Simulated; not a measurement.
**Mn3Cu: single-point calculation**

Mn3Cu (Pm-3m, 4 atoms in the cell), computed with DFT PBE, scalar-relativistic, plane waves, PAW, no spin polarisation.

The structure was built on a prototype by a generator; it need not be a known phase. It belongs to a series of runs on one base structure; here: volume nm: 0.8 V/V0.

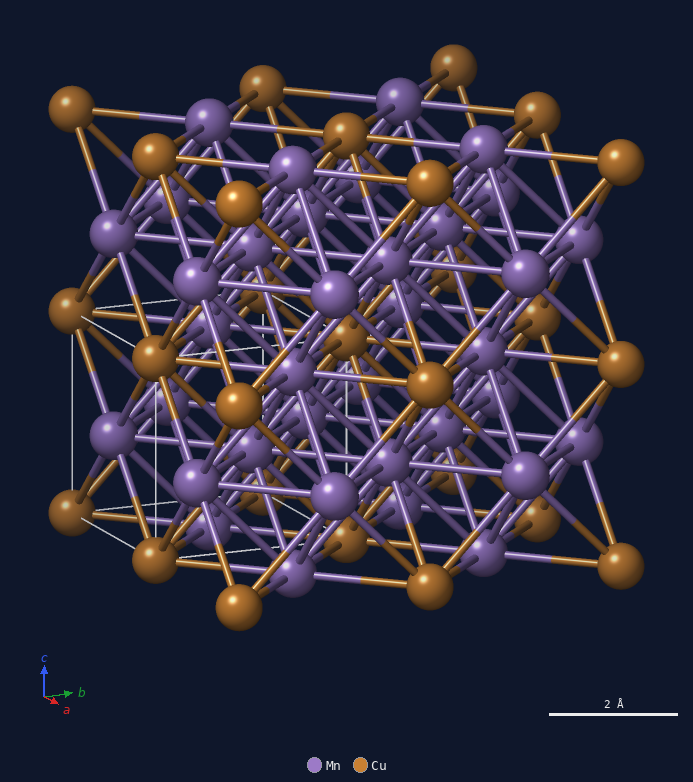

Figure 1. The structure (ball-and-stick view of the cell of the calculation, repeated 2 × 2 × 2, seen slightly off an axis). An atom can appear more than once, as a periodic image. Near neighbours in the periodic cell (some may lie outside the picture): Mn has 4 Cu at 2.32 Å and 8 Mn at 2.32 Å; Cu has 12 Mn at 2.32 Å.

**Input file**
```yaml
crystal:
  lattice:
    - [3.2809818792, 0.0, 0.0]
    - [0.0, 3.2809818792, 0.0]
    - [0.0, 0.0, 3.2809818792]
  atoms:
    - { symbol: Mn, position: [0.0, 0.5, 0.5] }
    - { symbol: Mn, position: [0.5, 0.0, 0.5] }
    - { symbol: Mn, position: [0.5, 0.5, 0.0] }
    - { symbol: Cu, position: [0.0, 0.0, 0.0] }
basis:
  ecutwfc: 420
kpoints:
  mp_grid: { grid: [12, 12, 12] }
hamiltonian:
  xc: pbe
scf:
  occupations: { method: gaussian, width: 0.1 }
  lower_state_search: "off"
output:
  forces: true
  stress: true
  eigenvalues: true
  write_density: true
  write_potential: true
  elf: true
  volumetric_format: npy
```

Machine: 1 thread of Arm Neoverse N1, 24 GiB of memory available, shared host.

Launch command:
```bash
dft run input.yaml --threads 1 --pin off --max-ram 2560MiB --backend cpu --events-out ev --progress --plain --runs-dir out
```

**Output**
```
Engine: dft, aarch64-unknown-linux-gnu
Pseudopotentials: kind: paw
Pseudopotential: Mn, paw, valence charge 15, recommended cutoff 420 eV (normal), Mn.paw
Pseudopotential: Cu, paw, valence charge 19, recommended cutoff 420 eV (normal), Cu.paw
Functional definition: PBE
  parameter kappa = 0.804
  parameter beta = 0.06672455060314922
  exchange = pbe_x(kappa = kappa, mu = beta*pi^2/3)
  correlation = pbe_c(beta = beta)
Crystal: 4 atoms, lattice volume = 35.319 Å³
Basis set: ecut = 420 eV, 739 PW (Γ), exchange–correlation on 48×48×48 points (8 copies of the dense FFT grid, shifted against one another)
Bands: 39, of which v1, the nominal top of the filled ones, is band 32 counted from 1 (31 counted from 0)
Symmetry: 48 space group operations
Space group: Pm-3m (ITA 221), of the structure as read, at distance tolerance 3.3e-5 Å
k-points: 84 of 1728
Non-local potential: Mn, projectors of the file, l = 0: 3, l = 1: 2, l = 2: 3, l = 3: 1
Non-local potential: Cu, projectors of the file, l = 0: 3, l = 1: 2, l = 2: 3, l = 3: 1
PAW form: soft (Blöchl's): semilocal exchange-correlation on the pseudo side does not see the compensation charge
PAW one-centre angular grid: Mn, 590 points (default); XC on 64 Gauss nodes
PAW one-centre angular grid: Cu, 590 points (default); XC on 64 Gauss nodes
Initial density: superposition of atomic densities (neutral atoms: chi_scale 0, normalization atom), corrected by the library's trained network
Initial wavefunctions: pseudopotential atomic-orbital guess
Functional: x = pbe(κ = 0.804, μ = 0.2195149727645171), c = pbe(β = 0.06672455060314922)
SCF iter   1: F=—  HF=-18318.785834 eV  |F-HF|=—  |Δ(HF+E_count)|=         —  Δρ=3.93e-2  dr2=3.60e-1  ethr=1.77e-3  ⟨swp⟩=4.3  Hψ=10134  notcnv=0
preconditioner: auto → Kerker (q_TF=auto, 3.012 Å⁻¹)  [metal: Δε(μ)=0.008 eV  Ē_g=5.383 eV  σ=0.100 eV  W_gap=0.04  n_scr=18 (ndim 8)  ℏωp=35.3 eV  f_vac=0.000  D(μ)=4.60/eV (n_scr^D=80)]
SCF iter   2: F=—  HF=-18318.751758 eV  |F-HF|=—  |Δ(HF+E_count)|=   3.41e-2  Δρ=9.70e-3  dr2=2.47e-2  ethr=5.63e-4  ⟨swp⟩=2.1  Hψ=5683  notcnv=0  defer=78
SCF iter   3: F=—  HF=-18318.745575 eV  |F-HF|=—  |Δ(HF+E_count)|=   6.18e-3  Δρ=7.83e-3  dr2=1.98e-2  ethr=3.87e-5  ⟨swp⟩=2.0  Hψ=5233  notcnv=0  defer=78
SCF iter   4: F=—  HF=-18318.742126 eV  |F-HF|=—  |Δ(HF+E_count)|=   3.45e-3  Δρ=1.11e-3  dr2=7.84e-4  ethr=3.10e-5  ⟨swp⟩=1.7  Hψ=3377  notcnv=0  defer=78
SCF iter   5: F=—  HF=-18318.742581 eV  |F-HF|=—  |Δ(HF+E_count)|=   4.55e-4  Δρ=7.10e-4  dr2=7.73e-5  ethr=1.22e-6  ⟨swp⟩=2.0  Hψ=5773  notcnv=0  defer=78
SCF iter   6: F=—  HF=-18318.742595 eV  |F-HF|=—  |Δ(HF+E_count)|=   1.36e-5  Δρ=1.16e-4  dr2=4.11e-6  ethr=1.21e-7  ⟨swp⟩=2.3  Hψ=4154  notcnv=0  defer=78
SCF iter   7: F=—  HF=-18318.742595 eV  |F-HF|=—  |Δ(HF+E_count)|=   2.64e-7  Δρ=4.09e-5  dr2=7.31e-7  ethr=6.43e-9  ⟨swp⟩=2.0  Hψ=5916  notcnv=0  defer=78
SCF iter   8: F=-18318.742595 eV  HF=-18318.742595 eV  |F-HF|=1.89e-8  |Δ(HF+E_count)|=   1.43e-7  Δρ=8.45e-6  dr2=1.54e-8  ethr=1.56e-10  ⟨swp⟩=11.0  Hψ=24912  notcnv=0
SCF 1 converged in 8 iterations: F = -18318.742595 eV  dr2 = 1.54e-8
  greatest PAW one-centre occupation: 1.000 electrons in one spin orbital (limit 2), on the Cu atom at site 3 (counted from 0), in its partial waves of l = 0
```

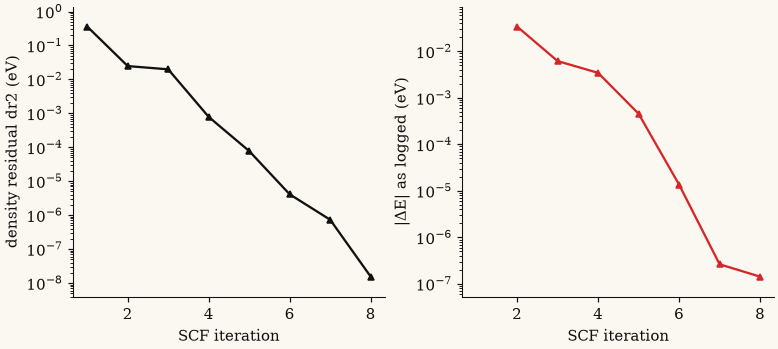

Figure 2. Convergence of the self-consistent field: density residual dr2 and size of the energy change against the SCF iteration. The residual falls at every step.

```
SCF converged after 8 iterations
Free energy (F): -18318.742595 eV
Harris-Foulkes:  -18318.742595 eV  (|F-HF|=1.89e-8)
Internal energy: -18318.718489 eV  (E = F + TS)
E sigma→0 (E₀):  -18318.730542 eV
Entropy (-TS):   -0.024106 eV (-6.027 meV/atom)
Fermi energy:    25.500507 eV
--- Per-component energies (eV) ---
  E_band       = -495.724601
  E_kinetic    = 1251.738448
  E_local      = -7667.288336  (includes V_loc(G=0)·N_el)
  E_nonlocal   = 1091.145045
  E_hartree    = 3358.006136
  E_xc         = -448.313307
  E_vxc        = -576.194816  (∫ρ·V_xc dr)
  E_paw        = -5542.094221  (= ΣΔE_a)
  E_vpaw       = -1311.127243  (= ΣTr[D̂ρ^β])
  E_aug_tail   = 0.000118  (compensation charges beyond the density's cutoff)
  E_ewald      = -10361.912371
  E_smearing   = -0.024106  (= −TS)
  E_closure    = 0.000000  (closes the sum)
  Σ components = -18318.742595   (vs F -18318.742595, Δ=0.00e0)
--- Forces (eV/Å), atoms counted from 1 ---
  atom   1  Mn     0.00000000    -0.00000000     0.00000000
  atom   2  Mn     0.00000000    -0.00000000     0.00000000
  atom   3  Mn     0.00000000    -0.00000000    -0.00000000
  atom   4  Cu    -0.00000000    -0.00000000     0.00000000
  max |Σ_I F_I| component: 1.96e-28 eV/Å
--- Stress (GPa, compression-positive) ---
       85.708919      -0.000000      -0.000000
        0.000000      85.708919       0.000000
        0.000000       0.000000      85.708919
  P = ⅓ Tr σ = 85.7089 GPa (857.089 kbar)
--- Band table (eV; the first three rows and the last of 84) ---
  k-point 0: bands = ["-89.0591", "-54.1798", "-53.8434", "-53.8434", "-46.4137", "-46.4137", "-46.4137", "-23.2770", "-23.2770", "-23.2770", "-22.6828", "-22.6828", "-22.6828", "-22.3341", "-22.3341", "-22.3341", "15.1202", "18.4020", "18.4020", "18.8986", "19.2049", "19.2049", "19.2049", "22.4759", "22.4759", "22.4759", "23.7723", "23.7723", "26.0221", "26.0221", "26.0221", "26.7153", "26.7153", "27.4943", "27.9529", "27.9529", "27.9529", "28.6087", "28.6087"]
  k-point 1: bands = ["-89.0591", "-54.1748", "-53.8485", "-53.8433", "-46.4137", "-46.4137", "-46.4137", "-23.2679", "-23.2679", "-23.2633", "-22.6861", "-22.6861", "-22.6845", "-22.3523", "-22.3408", "-22.3408", "15.2330", "18.4517", "18.4612", "18.9728", "19.2403", "19.2544", "19.2544", "22.4375", "22.5036", "22.5036", "23.6887", "23.7973", "25.7631", "25.7631", "26.0050", "26.6095", "26.7048", "27.4217", "27.4731", "27.4731", "27.9531", "28.2416", "29.3428"]
  k-point 2: bands = ["-89.0590", "-54.1602", "-53.8633", "-53.8430", "-46.4136", "-46.4136", "-46.4134", "-23.2416", "-23.2416", "-23.2227", "-22.6961", "-22.6961", "-22.6891", "-22.4050", "-22.3593", "-22.3593", "15.5647", "18.5868", "18.6270", "19.1892", "19.3419", "19.4000", "19.4000", "22.3263", "22.5728", "22.5728", "23.4307", "23.8736", "25.1602", "25.1602", "25.9595", "26.2923", "26.6679", "26.9518", "26.9518", "27.2169", "27.3746", "27.9537", "30.4870"]
  k-point 83: bands = ["-89.0587", "-53.9520", "-53.9520", "-53.9520", "-46.4163", "-46.4163", "-46.4163", "-23.6070", "-23.2056", "-23.2056", "-23.2056", "-22.3676", "-22.3676", "-22.3676", "-22.3561", "-22.3561", "18.4973", "18.8584", "18.8584", "18.8584", "20.7841", "20.7841", "22.2798", "22.2798", "22.2798", "23.5540", "23.5540", "23.5540", "24.9001", "24.9001", "24.9001", "25.9207", "25.9207", "25.9207", "26.1415", "26.3289", "26.3289", "27.5385", "27.5385"]
```

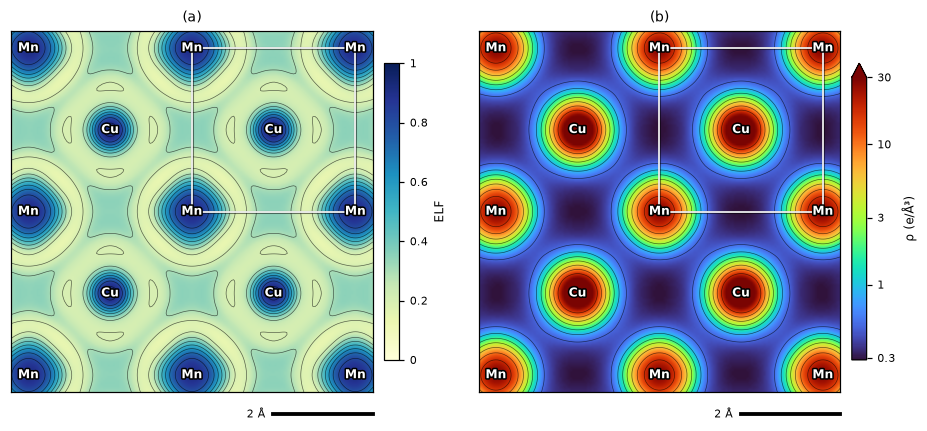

Figure 3. (a) ELF; (b) valence electron density on the (010) plane of the conventional cell. Mn–Cu (2.32 Å): ρ at the midpoint is about 0.46 e/Å³; the ELF is about 0.25 at the midpoint (no localised pair between them). Away from the nuclei the density in this plane falls to 0.29 e/Å³ at its lowest. The strong features right at Mn and Cu lie inside the PAW spheres (semicore, d or f shells) and say nothing about bonding. Core electrons are frozen (PAW), so the fields are smoothed inside the atomic spheres.

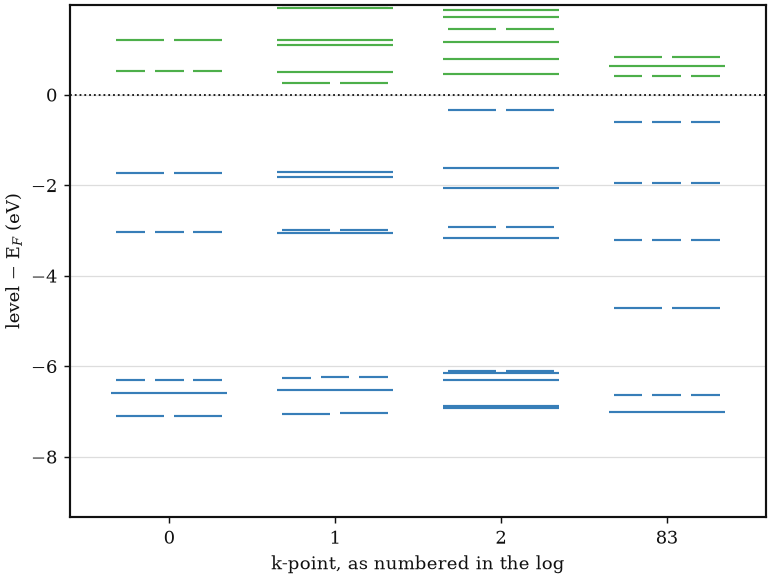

Figure 4. Kohn–Sham levels near the Fermi level (dotted) at the few k-points that the log prints; levels within 0.02 eV of each other stand side by side. The system is metallic on the full mesh.

**Summary**

| quantity | value |
| --- | --- |
| outcome | converged |
| space group (tolerance 0.01 Å) | Pm-3m (221) |
| electrons treated | 64 |
| free energy | −18318.7426 eV |
| Fermi energy | 25.501 eV |
| gap on the k-point mesh | none (metallic) |
| pressure | 85.71 GPa |
| largest force (length of the vector) | under 0.001 eV/Å |
| wall time | 16 s |
| peak memory | 0.38 GiB |

**Notes**

The run has no spin polarisation, so a magnetic state may lie lower. The cell is under a pressure of 86 GPa at this level, so it is not at its equilibrium volume.
